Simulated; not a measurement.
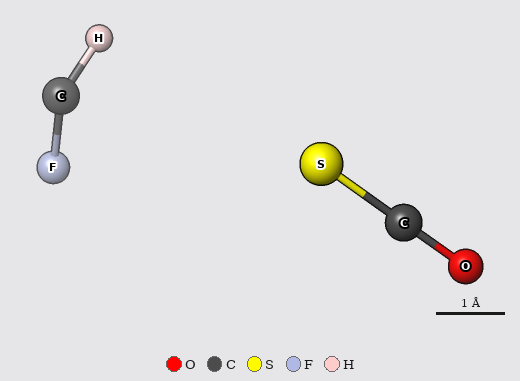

Fig. 1: The input geometry (ball-and-stick view, seen at a tilt).

# Run report: C$_{2}$HFOS, single-point calculation

C$_{2}$HFOS, computed with wB97X/def2-SVP, RKS.

Input file:
```yaml
basis:
  gaussian: {orbitals: def2-SVP}
crystal:
  periodic: [false, false, false]
  atoms:
    - {symbol: O, position_ang: [0.917690, 0.682680, 0.579560]}
    - {symbol: C, position_ang: [0.092740, 0.066300, 0.058350]}
    - {symbol: S, position_ang: [-1.010430, -0.748980, -0.637910]}
    - {symbol: C, position_ang: [-1.197820, -2.136620, -5.324650]}
    - {symbol: F, position_ang: [0.065400, -2.260850, -5.671200]}
    - {symbol: H, position_ang: [-1.728960, -1.222150, -5.478440]}
hamiltonian: {xc: {name: wB97X}}
```

Run on 1 thread of Intel Xeon @ 2.70GHz, 189 GiB of memory available, shared host.

Command:
```bash
dft run in.yaml --threads 1 --pin off --max-ram 2610MiB --events-out events.jsonl --progress --plain --runs-dir runs
```

What the program printed:
```
Functional definition: wB97X
  name "wB97X"
  parameter omega = 0.3/bohr
  parameter cx = 0.157706
  parameter cx1 = 0.726479
  parameter cx2 = 1.04760
  parameter cx3 = -5.70635
  parameter cx4 = 13.2794
  parameter css1 = -4.33879
  parameter css2 = 18.2308
  parameter css3 = -31.7430
  parameter css4 = 17.2901
  parameter cos1 = 2.37031
  parameter cos2 = -11.3995
  parameter cos3 = 6.58405
  parameter cos4 = -3.78132
  exchange = spin_sum(e_x_unif_sr(omega)*poly(b97_u_x, 1 - cx, cx1, cx2, cx3, cx4)) + cx*exact_x_sr(omega)
      + exact_x_lr(omega)
  correlation = spin_sum(e_c_pw_same_spin*poly(b97_u_same, 1, css1, css2, css3, css4))
      + integral(e_c_pw_opposite_spin*poly(b97_u_opposite, 1, cos1, cos2, cos3, cos4))
761 factors; integrals over basis functions are off by at most 1.1e-3 eV
173 factors; integrals over basis functions are off by at most 1.1e-5 eV
mean field evaluation 1: about -17672.1130 eV, gradient 3.7e1 eV
mean field evaluation 2: about -17669.5166 eV, gradient 5.5e1 eV
mean field evaluation 4: about -17674.6119 eV, gradient 2.2e0 eV
mean field evaluation 8: about -17674.7374 eV, gradient 2.0e-1 eV
mean field evaluation 16: about -17674.7375 eV, gradient 3.8e-4 eV
mean field -17674.73750181 eV, -649.5346228241 hartree, gradient 2.8e-5 eV, S^2 0.000000; 0 other end points of the search recorded, 0 dependent functions left out
reference -17674.73747909 eV, -649.5346219890 hartree; 23, 23 occupied and 56, 56 virtual orbitals, 761 factors
Total energy: -17674.73747909 eV, -649.5346219890 hartree
```

Results in brief:

| quantity | value |
| --- | --- |
| outcome | converged |
| total energy | −649.534622 hartree |
| basis functions | 79 |
| SCF solution under orbital rotations | stable |
| wall time | 4.8 s |
| peak memory | 0.18 GiB |
